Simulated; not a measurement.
# Al2B3As5: from a guess to a relaxed structure, part 2 of 3

Where does this trial cell of Al2B3As5 go when cell and atoms are let free?

DFT PBE, scalar-relativistic, plane waves, PAW. The steps go on from the part before.

### 3 Coarse relaxation

File input.yaml:

```yaml
crystal:
  lattice:
    - [-1.83142258, 1.83142258, 12.95011328]
    - [1.83142258, -1.83142258, 12.95011328]
    - [1.83142258, 1.83142258, -12.95011328]
  atoms:
    - { symbol: Al, position: [0.6, 0.6, 0.0] }
    - { symbol: Al, position: [0.4, 0.4, 0.0] }
    - { symbol: B, position: [0.0, 0.0, 0.0] }
    - { symbol: B, position: [0.8, 0.8, 0.0] }
    - { symbol: B, position: [0.2, 0.2, 0.0] }
    - { symbol: As, position: [0.05, 0.55, 0.5] }
    - { symbol: As, position: [0.45, 0.95, 0.5] }
    - { symbol: As, position: [0.85, 0.35, 0.5] }
    - { symbol: As, position: [0.25, 0.75, 0.5] }
    - { symbol: As, position: [0.65, 0.15, 0.5] }
basis:
  ecutwfc: 420
kpoints:
  mp_grid: { grid: [6, 6, 6] }
hamiltonian:
  xc: pbe
scf:
  occupations: { method: gaussian, width: 0.1 }
  lower_state_search: "off"
output:
  forces: true
  stress: true
  eigenvalues: true
relax:
  adjacent_minimum: "off"
  f_tol: 0.04
  max_steps: 70
  cell: { stress_tol: 0.4 }
```

On the command line:

```console
> dft run input.yaml --threads 1 --pin off --max-ram 2560MiB --backend cpu --events-out ev --progress --plain --runs-dir out
```

The program printed:

```text
Warning: RAYON_NUM_THREADS=1 ignored (pool sized by the plan → 1); use --threads N
basis.fft_grid_basis auto: the FFT boxes are laid along the combinations [[1, 0, 1], [0, 1, 1], [0, 0, 1]] of the cell's own vectors, 3.663, 3.663 and 13.207 Å long. The dense box has 25×25×90 points. Along the cell's own vectors, as sized, it would have 90×90×90, 12.96 times as many. Of the 8 symmetry operations that the crystal satisfies within crystal.symmetry.tolerance (time reversal apart; of a slab, those that keep its plane) the dense box along the cell's own vectors carries 8, and the one as laid loses 6 of those. basis.fft_grid_basis: typed keeps the cell's own vectors: state it where this run's energies or levels are differenced outside the engine with another run's, or held beside a run that keeps those vectors.
Engine: dft, aarch64-unknown-linux-gnu
Pseudopotentials: kind: paw
Pseudopotential: Al, paw, valence charge 3, recommended cutoff 420 eV (normal), Al.paw
Pseudopotential: B, paw, valence charge 3, recommended cutoff 420 eV (normal), B.paw
Pseudopotential: As, paw, valence charge 15, recommended cutoff 420 eV (normal), As.paw
Functional definition: PBE
  parameter kappa = 0.804
  parameter beta = 0.06672455060314922
  exchange = pbe_x(kappa = kappa, mu = beta*pi^2/3)
  correlation = pbe_c(beta = beta)
Crystal: 10 atoms, lattice volume = 173.744 Å³
Basis set: ecut = 420 eV, 3359 PW (Γ), FFT grids on a1+a3, a2+a3, a3, exchange–correlation on 50×50×180 points (8 copies of the dense FFT grid, shifted against one another)
Bands: 55, of which v1, the nominal top of the filled ones, is band 45 counted from 1 (44 counted from 0)
Symmetry: 8 space group operations
Space group: I-4m2 (ITA 119), of the structure as read, at distance tolerance 5.6e-5 Å
k-points: 30 of 216 (time reversal used)
Non-local potential: Al, projectors of the file, l = 0: 2, l = 1: 2, l = 2: 1
Non-local potential: B, projectors of the file, l = 0: 2, l = 1: 2, l = 2: 1
Non-local potential: As, projectors of the file, l = 0: 2, l = 1: 2, l = 2: 3, l = 3: 1
PAW form: soft (Blöchl's): semilocal exchange-correlation on the pseudo side does not see the compensation charge
PAW one-centre angular grid: Al, 110 points (default); XC on 64 Gauss nodes
PAW one-centre angular grid: B, 110 points (default); XC on 64 Gauss nodes
PAW one-centre angular grid: As, 590 points (default); XC on 64 Gauss nodes
Initial density: superposition of atomic densities (neutral atoms: chi_scale 0, normalization atom), corrected by the library's trained network
Initial wavefunctions: pseudopotential atomic-orbital guess
Functional: x = pbe(κ = 0.804, μ = 0.2195149727645171), c = pbe(β = 0.06672455060314922)
SCF iter   1: F=—  HF=-25821.414318 eV  |F-HF|=—  |Δ(HF+E_count)|=         —  Δρ=1.67e-3  dr2=1.12e-2  ethr=1.77e-3  ⟨swp⟩=6.4  Hψ=6517  notcnv=0
preconditioner: auto → Resta (q_TF=auto, 2.445 Å⁻¹)  ε∞=4.8  [insulator: Δε(μ)=1.062 eV  Ē_g=9.136 eV  σ=0.100 eV  W_gap=1.00  n_scr=46 (ndim 8)  ℏωp=17.8 eV  f_vac=0.004  D(μ)=0.00/eV (n_scr^D=0)  ε∞_Penn≈4.8]
SCF iter   2: F=—  HF=-25821.411079 eV  |F-HF|=—  |Δ(HF+E_count)|=   3.24e-3  Δρ=9.54e-4  dr2=3.69e-3  ethr=1.24e-5  ⟨swp⟩=1.6  Hψ=1958  notcnv=0
SCF iter   3: F=—  HF=-25821.410871 eV  |F-HF|=—  |Δ(HF+E_count)|=   2.09e-4  Δρ=3.01e-4  dr2=2.77e-4  ethr=4.10e-6  ⟨swp⟩=2.0  Hψ=2728  notcnv=0
SCF iter   4: F=—  HF=-25821.410567 eV  |F-HF|=—  |Δ(HF+E_count)|=   3.03e-4  Δρ=1.72e-4  dr2=1.08e-4  ethr=3.08e-7  ⟨swp⟩=2.0  Hψ=2741  notcnv=0
SCF iter   5: F=—  HF=-25821.410587 eV  |F-HF|=—  |Δ(HF+E_count)|=   1.93e-5  Δρ=1.07e-4  dr2=5.98e-5  ethr=1.20e-7  ⟨swp⟩=2.0  Hψ=2728  notcnv=0
SCF iter   6: F=—  HF=-25821.410591 eV  |F-HF|=—  |Δ(HF+E_count)|=   4.04e-6  Δρ=3.41e-5  dr2=4.24e-6  ethr=6.64e-8  ⟨swp⟩=2.0  Hψ=1861  notcnv=0
SCF iter   7: F=—  HF=-25821.410591 eV  |F-HF|=—  |Δ(HF+E_count)|=   2.25e-7  Δρ=1.20e-5  dr2=6.43e-7  ethr=4.71e-9  ⟨swp⟩=2.0  Hψ=2727  notcnv=0
SCF iter   8: F=-25821.410591 eV  HF=-25821.410591 eV  |F-HF|=4.34e-8  |Δ(HF+E_count)|=   2.55e-8  Δρ=4.11e-6  dr2=6.11e-8  ethr=1.11e-10  ⟨swp⟩=7.8  Hψ=7374  notcnv=0
SCF 1 converged in 8 iterations: F = -25821.410591 eV  dr2 = 6.11e-8
relax step   1: F+E_penalty+E_count = -25821.41059050 eV  Δ(F+E_penalty+E_count) = +0.000e0 eV  max|allowed force component| = 4.055e0 eV/Å  Δτ_max = 0.0000 Å  P = +5.145 GPa  Ω = 173.744 Å³  (8 SCF iters, dr2 threshold 1.00e-7 eV, accepted)
Crystal: 10 atoms, lattice volume = 174.138 Å³
Basis set: ecut = 420 eV, 3407 PW (Γ), FFT grids on a1+a3, a2+a3, a3, exchange–correlation on 50×50×180 points (8 copies of the dense FFT grid, shifted against one another)
Initial density: handed on by an earlier stage of this run
Initial wavefunctions: those handed on with the density
iter 1 solved again at ethr=2.93e-4 eV; its pass at ethr=3.10e-3 eV (dr2=2.64e-1 eV) is discarded
SCF iter   1: F=—  HF=-25823.240010 eV  |F-HF|=—  |Δ(HF+E_count)|=         —  Δρ=1.22e-2  dr2=2.66e-1  ethr=2.93e-4  ⟨swp⟩=1.0  Hψ=7518  notcnv=0
preconditioner: auto → Resta (q_TF=auto, 2.444 Å⁻¹)  ε∞=4.8  [insulator: Δε(μ)=0.673 eV  Ē_g=9.181 eV  σ=0.100 eV  W_gap=1.00  n_scr=46 (ndim 8)  ℏωp=17.8 eV  f_vac=0.005  D(μ)=0.00/eV (n_scr^D=0)  ε∞_Penn≈4.8]
SCF iter   2: F=—  HF=-25823.196509 eV  |F-HF|=—  |Δ(HF+E_count)|=   4.35e-2  Δρ=5.90e-3  dr2=3.98e-2  ethr=2.93e-4  ⟨swp⟩=2.6  Hψ=2244  notcnv=0
SCF iter   3: F=—  HF=-25823.194227 eV  |F-HF|=—  |Δ(HF+E_count)|=   2.28e-3  Δρ=1.62e-3  dr2=3.34e-3  ethr=4.42e-5  ⟨swp⟩=2.0  Hψ=1964  notcnv=0
SCF iter   4: F=—  HF=-25823.194779 eV  |F-HF|=—  |Δ(HF+E_count)|=   5.52e-4  Δρ=2.93e-4  dr2=3.19e-4  ethr=3.71e-6  ⟨swp⟩=2.3  Hψ=2688  notcnv=0
SCF iter   5: F=—  HF=-25823.194845 eV  |F-HF|=—  |Δ(HF+E_count)|=   6.63e-5  Δρ=1.22e-4  dr2=3.40e-5  ethr=3.55e-7  ⟨swp⟩=2.0  Hψ=2850  notcnv=0
SCF iter   6: F=—  HF=-25823.194860 eV  |F-HF|=—  |Δ(HF+E_count)|=   1.51e-5  Δρ=4.34e-5  dr2=4.74e-6  ethr=3.78e-8  ⟨swp⟩=2.0  Hψ=2904  notcnv=0
SCF iter   7: F=-25823.194865 eV  HF=-25823.194865 eV  |F-HF|=1.48e-7  |Δ(HF+E_count)|=   4.34e-6  Δρ=1.44e-5  dr2=7.44e-7  ethr=1.11e-9  ⟨swp⟩=6.6  Hψ=7202  notcnv=0
SCF 2 converged in 7 iterations: F = -25823.194865 eV  dr2 = 7.44e-7
relax step   2: F+E_penalty+E_count = -25823.19486469 eV  Δ(F+E_penalty+E_count) = -1.784e0 eV  max|allowed force component| = 1.224e0 eV/Å  Δτ_max = 0.1930 Å  P = +1.428 GPa  Ω = 174.138 Å³  energy of the carried Pulay correction = -1.491e-4 eV  (7 SCF iters, dr2 threshold 1.00e-6 eV, accepted)
Crystal: 10 atoms, lattice volume = 173.769 Å³
Basis set: ecut = 420 eV, 3357 PW (Γ), FFT grids on a1+a3, a2+a3, a3, exchange–correlation on 50×50×180 points (8 copies of the dense FFT grid, shifted against one another)
iter 1 solved again at ethr=2.33e-4 eV; its pass at ethr=3.10e-3 eV (dr2=2.10e-1 eV) is discarded
SCF iter   1: F=—  HF=-25823.529471 eV  |F-HF|=—  |Δ(HF+E_count)|=         —  Δρ=1.03e-2  dr2=2.13e-1  ethr=2.33e-4  ⟨swp⟩=1.0  Hψ=8134  notcnv=0
preconditioner: auto → Resta (q_TF=auto, 2.445 Å⁻¹)  ε∞=4.8  [insulator: Δε(μ)=0.501 eV  Ē_g=9.162 eV  σ=0.100 eV  W_gap=1.00  n_scr=42 (ndim 8)  ℏωp=17.8 eV  f_vac=0.005  D(μ)=0.00/eV (n_scr^D=0)  ε∞_Penn≈4.8]
SCF iter   2: F=—  HF=-25823.502756 eV  |F-HF|=—  |Δ(HF+E_count)|=   2.67e-2  Δρ=5.16e-3  dr2=3.43e-2  ethr=2.33e-4  ⟨swp⟩=2.5  Hψ=2127  notcnv=0
SCF iter   3: F=—  HF=-25823.502169 eV  |F-HF|=—  |Δ(HF+E_count)|=   5.86e-4  Δρ=1.78e-3  dr2=4.75e-3  ethr=3.81e-5  ⟨swp⟩=1.8  Hψ=1769  notcnv=0
SCF iter   4: F=—  HF=-25823.502567 eV  |F-HF|=—  |Δ(HF+E_count)|=   3.98e-4  Δρ=2.83e-4  dr2=4.54e-4  ethr=5.27e-6  ⟨swp⟩=2.7  Hψ=2813  notcnv=0
SCF iter   5: F=—  HF=-25823.502656 eV  |F-HF|=—  |Δ(HF+E_count)|=   8.90e-5  Δρ=1.19e-4  dr2=2.80e-5  ethr=5.04e-7  ⟨swp⟩=2.0  Hψ=2928  notcnv=0
SCF iter   6: F=—  HF=-25823.502673 eV  |F-HF|=—  |Δ(HF+E_count)|=   1.70e-5  Δρ=4.02e-5  dr2=3.75e-6  ethr=3.11e-8  ⟨swp⟩=2.0  Hψ=2952  notcnv=0
SCF iter   7: F=-25823.502675 eV  HF=-25823.502675 eV  |F-HF|=3.52e-7  |Δ(HF+E_count)|=   1.56e-6  Δρ=1.40e-5  dr2=4.28e-7  ethr=1.11e-9  ⟨swp⟩=8.2  Hψ=7495  notcnv=0
SCF 3 converged in 7 iterations: F = -25823.502675 eV  dr2 = 4.28e-7
relax step   3: F+E_penalty+E_count = -25823.50267538 eV  Δ(F+E_penalty+E_count) = -3.078e-1 eV  max|allowed force component| = 2.112e-1 eV/Å  Δτ_max = 0.1585 Å  P = +0.393 GPa  Ω = 173.769 Å³  energy of the carried Pulay correction = -9.440e-6 eV  (7 SCF iters, dr2 threshold 1.00e-6 eV, accepted)
Crystal: 10 atoms, lattice volume = 174.583 Å³
Basis set: ecut = 420 eV, 3353 PW (Γ), FFT grids on a1+a3, a2+a3, a3, exchange–correlation on 50×50×180 points (8 copies of the dense FFT grid, shifted against one another)
iter 1 solved again at ethr=8.43e-6 eV; its pass at ethr=3.10e-3 eV (dr2=7.59e-3 eV) is discarded
SCF iter   1: F=—  HF=-25823.526726 eV  |F-HF|=—  |Δ(HF+E_count)|=         —  Δρ=1.73e-3  dr2=7.47e-3  ethr=8.43e-6  ⟨swp⟩=1.4  Hψ=7764  notcnv=0
preconditioner: auto → Resta (q_TF=auto, 2.443 Å⁻¹)  ε∞=4.8  [insulator: Δε(μ)=0.584 eV  Ē_g=9.140 eV  σ=0.100 eV  W_gap=1.00  n_scr=42 (ndim 8)  ℏωp=17.8 eV  f_vac=0.002  D(μ)=0.00/eV (n_scr^D=0)  ε∞_Penn≈4.8]
SCF iter   2: F=—  HF=-25823.525592 eV  |F-HF|=—  |Δ(HF+E_count)|=   1.13e-3  Δρ=8.08e-4  dr2=9.84e-4  ethr=8.30e-6  ⟨swp⟩=2.0  Hψ=1958  notcnv=0
SCF iter   3: F=—  HF=-25823.525665 eV  |F-HF|=—  |Δ(HF+E_count)|=   7.32e-5  Δρ=2.74e-4  dr2=1.08e-4  ethr=1.09e-6  ⟨swp⟩=2.0  Hψ=1937  notcnv=0
SCF iter   4: F=—  HF=-25823.525693 eV  |F-HF|=—  |Δ(HF+E_count)|=   2.76e-5  Δρ=4.49e-5  dr2=1.09e-5  ethr=1.20e-7  ⟨swp⟩=2.0  Hψ=2085  notcnv=0
SCF iter   5: F=-25823.525693 eV  HF=-25823.525692 eV  |F-HF|=2.43e-7  |Δ(HF+E_count)|=   2.66e-7  Δρ=1.77e-5  dr2=5.66e-7  ethr=1.11e-9  ⟨swp⟩=4.9  Hψ=7257  notcnv=0
SCF 4 converged in 5 iterations: F = -25823.525693 eV  dr2 = 5.66e-7
relax step   4: F+E_penalty+E_count = -25823.52569273 eV  Δ(F+E_penalty+E_count) = -2.302e-2 eV  max|allowed force component| = 1.788e-2 eV/Å  Δτ_max = 0.0157 Å  P = +0.145 GPa  Ω = 174.583 Å³  energy of the carried Pulay correction = -3.176e-4 eV  (5 SCF iters, dr2 threshold 1.00e-6 eV, accepted)
Basis set: ecut = 420 eV, 3353 PW (Γ), FFT grids on a1+a3, a2+a3, a3, exchange–correlation on 50×50×192 points (8 copies of the dense FFT grid, shifted against one another)
Initial wavefunctions: pseudopotential atomic-orbital guess (no wavefunctions were taken with the density)
iter 1 solved again at ethr=5.63e-8 eV; its pass at ethr=3.10e-3 eV (dr2=5.07e-5 eV) is discarded
SCF iter   1: F=—  HF=-25823.526324 eV  |F-HF|=—  |Δ(HF+E_count)|=         —  Δρ=4.51e-5  dr2=8.32e-7  ethr=5.63e-8  ⟨swp⟩=3.0  Hψ=10129  notcnv=0
preconditioner: auto → Resta (q_TF=auto, 2.443 Å⁻¹)  ε∞=4.8  [insulator: Δε(μ)=0.568 eV  Ē_g=9.141 eV  σ=0.100 eV  W_gap=1.00  n_scr=42 (ndim 8)  ℏωp=17.8 eV  f_vac=0.003  D(μ)=0.00/eV (n_scr^D=0)  ε∞_Penn≈4.8]
SCF iter   2: F=—  HF=-25823.526402 eV  |F-HF|=—  |Δ(HF+E_count)|=   7.75e-5  Δρ=2.46e-5  dr2=2.92e-7  ethr=9.25e-10  ⟨swp⟩=2.0  Hψ=3000  notcnv=0
SCF iter   3: F=—  HF=-25823.526405 eV  |F-HF|=—  |Δ(HF+E_count)|=   3.49e-6  Δρ=4.40e-6  dr2=3.72e-8  ethr=3.25e-10  ⟨swp⟩=2.0  Hψ=2940  notcnv=0
SCF iter   4: F=-25823.526405 eV  HF=-25823.526405 eV  |F-HF|=2.00e-8  |Δ(HF+E_count)|=   3.17e-8  Δρ=1.91e-6  dr2=5.04e-9  ethr=7.11e-12  ⟨swp⟩=4.0  Hψ=6885  notcnv=0
SCF 5 converged in 4 iterations: F = -25823.526405 eV  dr2 = 5.04e-9
relax step   5: F+E_penalty+E_count = -25823.52640525 eV  Δ(F+E_penalty+E_count) = -7.125e-4 eV  max|allowed force component| = 1.792e-2 eV/Å  Δτ_max = 0.0000 Å  P = +0.149 GPa  Ω = 174.583 Å³  stress off target by 3.78e-1 GPa  SCF on the basis re-selected at this cell (its energy is not comparable with the rows above)  (4 SCF iters)
basis re-selected at this cell: Δ(F+E_penalty+E_count) = -7.125e-4 eV, ΔP = +0.005 GPa vs the last step (what re-selecting the basis moved, of the pressure what is left beyond the Pulay correction that the steps carried, after the strain that the cell walked since its last selection, with what the two solves' SCF thresholds leave and, on support functions, any second-order correction that the steps lacked; it is no measure of the basis error at this ecutwfc). The dense FFT grid was sized anew with the basis: this SCF ran on 25×25×96 points, the steps before it on 25×25×90, so part of this shift can come from that change (see relax.cell in the input reference). This SCF's stress stands 3.78e-1 GPa from its target on what of the cell is left free (relax.cell.stress_tol is 4.00e-1 GPa) and its largest allowed force component is 1.79e-2 eV/Å (relax.f_tol is 4.00e-2 eV/Å): within both
SCF converged after 4 iterations
Free energy (F): -25823.526405 eV
Harris-Foulkes:  -25823.526405 eV  (|F-HF|=2.00e-8)
Internal energy: -25823.526405 eV  (E = F + TS)
E sigma→0 (E₀):  -25823.526405 eV
Entropy (-TS):   -0.000000 eV (-0.000 meV/atom)
Fermi energy:    9.311113 eV
--- Per-component energies (eV) ---
  E_band       = -1213.830210
  E_kinetic    = 700.152955
  E_local      = -9871.548686  (includes V_loc(G=0)·N_el)
  E_nonlocal   = -3292.964608
  E_hartree    = 5339.676569
  E_xc         = -569.045380
  E_vxc        = -565.284111  (∫ρ·V_xc dr)
  E_paw        = -10351.685270  (= ΣΔE_a)
  E_vpaw       = 1136.459756  (= ΣTr[D̂ρ^β])
  E_aug_tail   = 0.000022  (compensation charges beyond the density's cutoff)
  E_ewald      = -7778.112008
  E_smearing   = -0.000000  (= −TS)
  E_closure    = 0.000000  (closes the sum)
  Σ components = -25823.526405   (vs F -25823.526405, Δ=0.00e0)
--- Forces (eV/Å), atoms counted from 1 ---
  atom   1  Al     0.00000000     0.00000000    -0.00291286
  atom   2  Al     0.00000000    -0.00000000     0.00291286
  atom   3  B      0.00000000     0.00000000     0.00000000
  atom   4  B      0.00000000    -0.00000000     0.01791908
  atom   5  B      0.00000000    -0.00000000    -0.01791908
  atom   6  As    -0.00000000     0.00000000    -0.00984343
  atom   7  As    -0.00000000     0.00000000     0.00984343
  atom   8  As    -0.00000000     0.00000000    -0.00893469
  atom   9  As    -0.00000000     0.00000000    -0.00000000
  atom  10  As    -0.00000000    -0.00000000     0.00893469
  max |Σ_I F_I| component: 2.26e-17 eV/Å
--- Stress (GPa, compression-positive) ---
        0.034786       0.000000       0.000000
        0.000000       0.034786      -0.000000
        0.000000       0.000000       0.378149
  P = ⅓ Tr σ = 0.1492 GPa (1.492 kbar)
--- Band table (eV; the first three rows and the last of 30) ---
  k-point 0: bands = ["-27.0081", "-27.0081", "-27.0059", "-26.9994", "-26.9833", "-26.5493", "-26.5493", "-26.5466", "-26.5466", "-26.5440", "-26.5440", "-26.5414", "-26.5401", "-26.5095", "-26.5095", "-26.5053", "-26.5053", "-26.4991", "-26.4991", "-26.4948", "-26.4939", "-26.4938", "-26.4919", "-26.4901", "-26.4890", "-5.2874", "-4.7276", "-4.0433", "-2.5787", "-2.3920", "2.1099", "2.2122", "5.0351", "5.0351", "5.3505", "5.5717", "5.5717", "5.7508", "6.5416", "6.5416", "8.1941", "8.1941", "8.5055", "9.0277", "9.0277", "9.5956", "9.7634", "10.1105", "10.2264", "10.8256", "11.0564", "12.1300", "12.1300", "12.1967", "12.2332"]
  k-point 1: bands = ["-27.0084", "-27.0084", "-27.0052", "-26.9973", "-26.9839", "-26.5496", "-26.5496", "-26.5455", "-26.5453", "-26.5453", "-26.5431", "-26.5400", "-26.5390", "-26.5098", "-26.5098", "-26.5066", "-26.5050", "-26.4997", "-26.4997", "-26.4950", "-26.4928", "-26.4925", "-26.4925", "-26.4886", "-26.4877", "-4.7907", "-4.2561", "-3.6160", "-2.3471", "-2.2268", "1.9659", "2.1510", "3.7088", "3.8407", "4.5011", "4.6006", "4.8646", "5.0699", "6.0314", "6.1882", "6.8053", "7.3141", "7.6124", "7.6698", "8.1198", "10.9341", "11.4262", "11.5413", "12.0179", "12.1057", "12.1607", "12.2212", "13.0106", "13.1094", "13.1926"]
  k-point 2: bands = ["-27.0089", "-27.0089", "-27.0038", "-26.9932", "-26.9851", "-26.5501", "-26.5501", "-26.5481", "-26.5428", "-26.5428", "-26.5411", "-26.5372", "-26.5368", "-26.5105", "-26.5104", "-26.5087", "-26.5041", "-26.5009", "-26.5009", "-26.4956", "-26.4948", "-26.4897", "-26.4897", "-26.4854", "-26.4851", "-3.4134", "-2.9804", "-2.5500", "-2.0488", "-1.9746", "1.2374", "1.6490", "2.1122", "3.1070", "3.4853", "3.7744", "4.1102", "4.5147", "4.6686", "5.3656", "5.7744", "5.8948", "6.0834", "6.3651", "6.5167", "9.8715", "10.8108", "10.9864", "11.5046", "11.9599", "12.4753", "13.0798", "13.2279", "13.4450", "14.0372"]
  k-point 29: bands = ["-27.0082", "-27.0082", "-27.0059", "-26.9994", "-26.9833", "-26.5493", "-26.5493", "-26.5466", "-26.5466", "-26.5440", "-26.5440", "-26.5414", "-26.5401", "-26.5095", "-26.5095", "-26.5053", "-26.5053", "-26.4991", "-26.4991", "-26.4948", "-26.4939", "-26.4938", "-26.4919", "-26.4901", "-26.4890", "-5.2638", "-4.8198", "-3.8327", "-3.0538", "-1.9997", "1.4234", "3.5391", "3.9109", "5.0270", "5.0270", "5.6019", "5.6019", "6.4835", "6.4835", "7.2562", "7.4862", "8.4747", "8.4747", "8.7225", "8.7225", "9.6269", "9.8632", "9.9602", "10.2618", "11.0655", "11.4735", "11.9707", "12.1032", "12.6329", "12.6329"]
--- Relaxed structure (4 steps of the walk, 4 accepted, 1 SCFs on fresh bases) ---
  F+E_penalty+E_count = -25823.52640525 eV   max|allowed force component| = 1.792e-2 eV/Å   (the final SCF, on the basis selected at the relaxed cell)
  cell:  # Å, volume = 174.5829 Å³
    - [-1.8109189961814456, 1.8109189961814456, 13.308949232265816]
    - [1.8109189961814456, -1.8109189961814456, 13.308949232265816]
    - [1.8109189961814456, 1.8109189961814456, -13.308949232265816]
  atoms:
    - { symbol: Al, position: [0.6032870358527282, 0.6032870358527282, -7.984793404034874e-18] }
    - { symbol: Al, position: [0.39671296414727175, 0.39671296414727175, -4.181346743430923e-18] }
    - { symbol: B, position: [2.1432689441021672e-19, 2.1432689441021952e-19, 4.8055197563747125e-33] }
    - { symbol: B, position: [0.7935852841592101, 0.7935852841592101, -8.395907662874244e-18] }
    - { symbol: B, position: [0.20641471584078996, 0.20641471584078996, -3.770232484591602e-18] }
    - { symbol: As, position: [0.04357725704705232, 0.5435772570470524, 0.49999999999999994] }
    - { symbol: As, position: [0.45642274295294777, 0.9564227429529477, 0.5] }
    - { symbol: As, position: [0.8370338709851455, 0.33703387098514553, 0.5] }
    - { symbol: As, position: [0.24999999999999997, 0.75, 0.5] }
    - { symbol: As, position: [0.6629661290148544, 0.16296612901485438, 0.5] }
```

Wall time 2.2 min (1 thread of Arm Neoverse V2, shared host); peak memory 0.51 GiB.

The steps of the relaxation:

```
step  E - E(step 1) (eV/cell)  largest force component (eV/Å)  pressure (GPa)  volume (Å³)
   1                   0.0000                          4.0551            5.15       173.74
   2                  -1.7843                          1.2244            1.43       174.14
   3                  -2.0921                          0.2112            0.39       173.77
   4                  -2.1151                          0.0179            0.14       174.58
   5                  -2.1158                          0.0179            0.15       174.58
```

Step 1 is the start. Step 5 repeats the geometry before it on a plane-wave basis chosen anew for that cell, so its energy need not be comparable with the rows above.

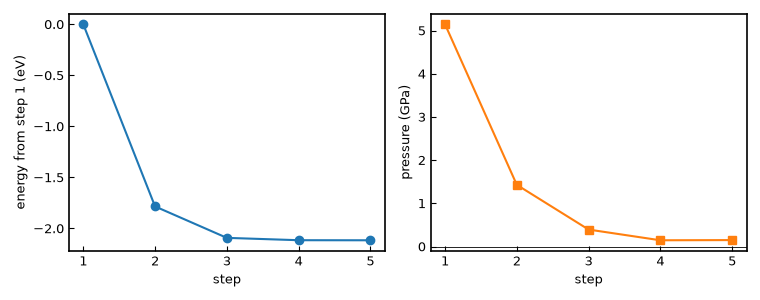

Energy and pressure along the relaxation.

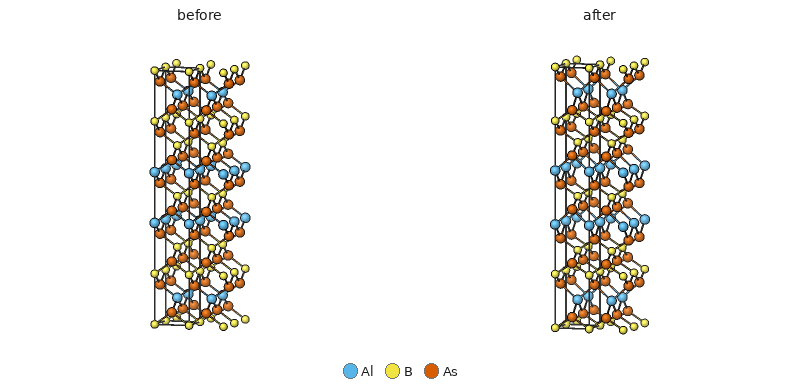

Before and after, at one scale.

Lengths and angles in the start's conventional setting:

|  | before | after | change |
| --- | --- | --- | --- |
| a (Å) | 3.663 | 3.622 | -1.1 % |
| b (Å) | 3.663 | 3.622 | -1.1 % |
| c (Å) | 25.900 | 26.618 | +2.8 % |
| volume (Å³/atom) | 17.37 | 17.46 | +0.5 % |
| shortest distance (Å) | 2.243 | 2.149 | -4.2 % |
| space group (0.01 Å) | I-4m2 | I-4m2 | same |

Forces and stress were held to the start's 8 operations: a distortion of lower symmetry was not tested.

(Part 2 of 3 ends here.)
